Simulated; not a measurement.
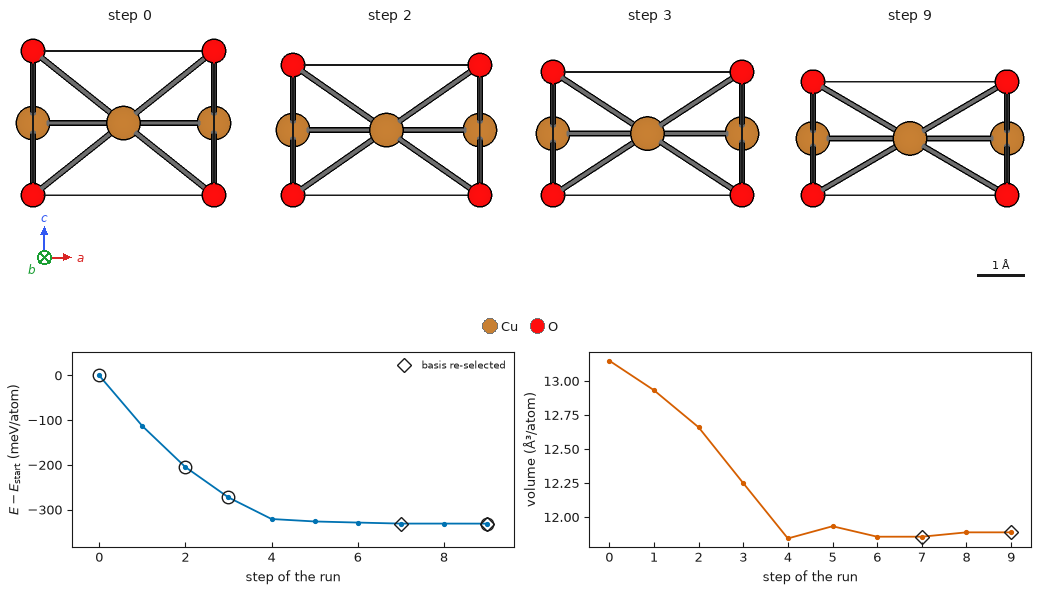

Frames of a relaxation of a crystal of Cu3O (a generated structure, set up in P6/mmm) (coarse preliminary run), marked on the history of the run. The picture is a ball-and-stick view of the cell of the calculation, seen along the b axis.

Level of theory: DFT PBE, scalar-relativistic, plane waves, PAW. Set-up: plane-wave cutoff 420 eV; k-point mesh 6 × 6 × 6; occupations gaussian; smearing width 0.1 eV; collinear spin; cell and atoms relaxed; force threshold 0.04 eV/Å; at most 70 steps.

### What happens along the run?

No atom moves by more than 0.005 Å relative to the cell. The volume changes by −9.6 %, with a = b 4.449 → 4.769 Å (+7.2 %), c 3.069 → 2.415 Å (−21.3 %). Some distances before and after: Cu–Cu 3.069 → 2.415 Å, Cu–Cu 2.224 → 2.384 Å, Cu–O 2.702 → 2.673 Å. The space group stays P6/mmm (No. 191). After 7 accepted moves (9 points after the start) the energy has fallen by 331 meV per atom. All forces vanish by symmetry, so only the cell relaxes. The pressure goes from 6.05 to 0.05 GPa. At 2 points the geometry stayed and the basis and grid were re-selected for the new cell (energy shift of 2.3 meV per atom at most each time). The program noted that the starting moments weren't kept. The run may lie on a higher electronic state than the lowest, so the end point isn't shown to be the ground-state structure. The run took 5.7 min on 1 thread of AMD EPYC (Zen 3), on a shared host, peak memory 0.48 GiB. Energy changes below include the shifts from bases selected anew. From step 0 to 2: volume −3.7 %, energy −205 meV per atom. From step 2 to 3: volume −3.2 %, energy −67.8 meV per atom. From step 3 to 9: volume −3.0 %, energy −58.6 meV per atom.
